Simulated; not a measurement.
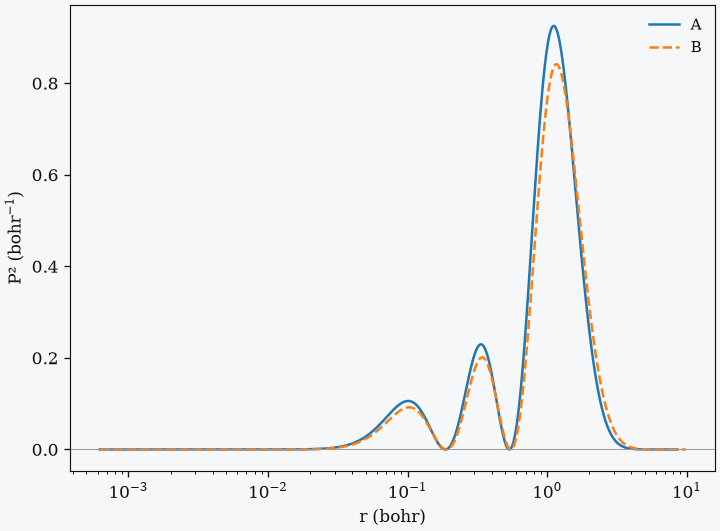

Two nuclei with the same 78 electrons, [Xe] 4f14 5d10, were computed: Hg²⁺; Tl³⁺. The calculation used the in-house radial solver at this level: scalar-relativistic Kohn-Sham, exchange-only LDA, spin-unpolarised, spherical densities, finite nucleus.

The plot shows P² of the 5d orbital in both runs (large components where relativistic).

Which curve belongs to which run?

A is Tl³⁺ (⟨r⟩ = 1.35 bohr, eigenvalue −42.9 eV); B is Hg²⁺ (⟨r⟩ = 1.45 bohr, eigenvalue −27.5 eV). The larger nuclear charge pulls the orbital in.

Of two timed runs behind this, the shorter needed 4.7 s of wall time and the longer 5.1 s, on one thread (processor not recorded).
